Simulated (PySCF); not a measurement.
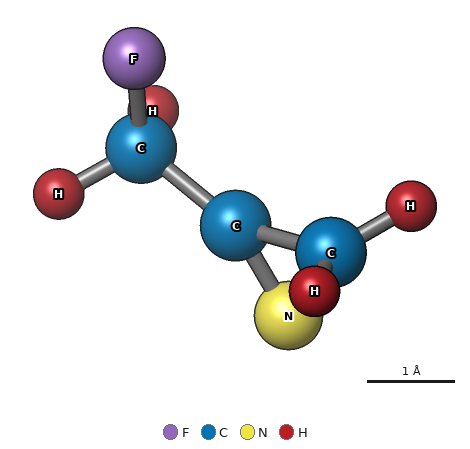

**Figure 1.** The structure as given in the input (ball-and-stick view, seen at a tilt). Bond lengths as drawn: C–C 1.45 to 1.46 Å, C–F 1.37 Å, C–H 1.08 to 1.10 Å and C–N 1.26 to 1.50 Å.

NMR shielding calculation of C₃H₄FN

C₃H₄FN, SMILES FCC1=NC1, computed with common gauge origin HSE06/def2-SVPD NMR shielding, non-relativistic, gas phase (PySCF 2.14.0).

Some settings of this run were made unusual or wrong on purpose. The geometry comes from this level: GFN2-xTB.

## The program's output
```
final grid: 77712 points
cycle   1  E = -270.7293115245  dE =  7.052e-01  |g| = 4.581e-01  |ddm| = 3.846e+00
cycle   2  E = -270.6329941699  dE =  9.632e-02  |g| = 8.429e-01  |ddm| = 1.411e+00
cycle   3  E = -270.7690539091  dE = -1.361e-01  |g| = 1.199e-01  |ddm| = 9.481e-01
cycle   4  E = -270.7712861444  dE = -2.232e-03  |g| = 6.433e-02  |ddm| = 2.017e-01
cycle   5  E = -270.7721465561  dE = -8.604e-04  |g| = 7.520e-03  |ddm| = 7.743e-02
cycle   6  E = -270.7721599202  dE = -1.336e-05  |g| = 2.765e-03  |ddm| = 1.786e-02
cycle   7  E = -270.7721618127  dE = -1.892e-06  |g| = 3.319e-04  |ddm| = 4.906e-03
cycle   8  E = -270.7721618342  dE = -2.148e-08  |g| = 1.317e-04  |ddm| = 6.054e-04
cycle   9  E = -270.7721618380  dE = -3.867e-09  |g| = 4.158e-05  |ddm| = 2.121e-04
cycle  10  E = -270.7721618384  dE = -3.799e-10  |g| = 1.155e-05  |ddm| = 7.642e-05
converged SCF energy = -270.7721618384

GIAO shielding tensors (ppm)
atom      isotropic    diamagn.    paramagn.     s11        s22        s33       span
  0 F      422.498     494.896     -72.398    398.569    403.248    465.676     67.107
  1 C      140.897     388.752    -247.855    116.890    121.444    184.357     67.467
  2 C       62.388     446.270    -383.883   -104.779     77.529    214.413    319.192
  3 N      -39.842     364.686    -404.528   -338.777    -49.862    269.113    607.890
  4 C      182.613     342.454    -159.841    135.644    161.551    250.644    115.000
  5 H       27.575      34.296      -6.721     10.143     22.603     49.979     39.836
  6 H       27.489      33.958      -6.469     10.039     22.486     49.941     39.903
  7 H       27.118      19.613       7.505     11.845     17.808     51.700     39.855
  8 H       27.045      19.333       7.712     11.750     17.697     51.688     39.938
```

This output came from the following input.

## Input
```
{"job": {"kind": "nmr", "xc": "HSE06", "basis": "def2-SVPD", "pop": false, "gauge": [0, 0, 0], "scf": {"max_cycle": 57}}, "charge": 0, "multiplicity": 1}
F      1.523553     0.552288     1.206806
C      1.287461    -0.219161     0.097941
C     -0.117839    -0.186902    -0.291769
N     -0.977715    -0.597377    -1.109276
C     -1.453981     0.319100    -0.023140
H      1.594275    -1.244929     0.340651
H      1.918950     0.168611    -0.712063
H     -2.046252    -0.115874     0.770433
H     -1.714890     1.330238    -0.304763
```

The first line tells a small driver script what to run in PySCF; the rest is the geometry in Å.

Run as:
```bash
OMP_NUM_THREADS=1 python <driver script> task.json out
```

## Outcome

| quantity | value |
| --- | --- |
| outcome | converged |
| total energy | −270.772162 hartree |
| HOMO | −7.61 eV |
| LUMO | −1.10 eV |
| dipole moment | 1.14 D |
| isotropic shielding, F | 422.5 ppm |
| isotropic shielding, C | 62.4 to 182.6 ppm |
| isotropic shielding, N | −39.8 ppm |
| isotropic shielding, H | 27.0 to 27.6 ppm |
| hardware | 1 CPU thread, shared host |
| wall time | 13 s |
| peak memory | 0.57 GiB |

## What went wrong

Some settings of this run were drawn to be unusual or wrong; see gauge = [0, 0, 0]. It converged; results that depend on the unusual settings are not reference values.

Hardware: one thread of Arm Neoverse N1. The machine was shared with other jobs.
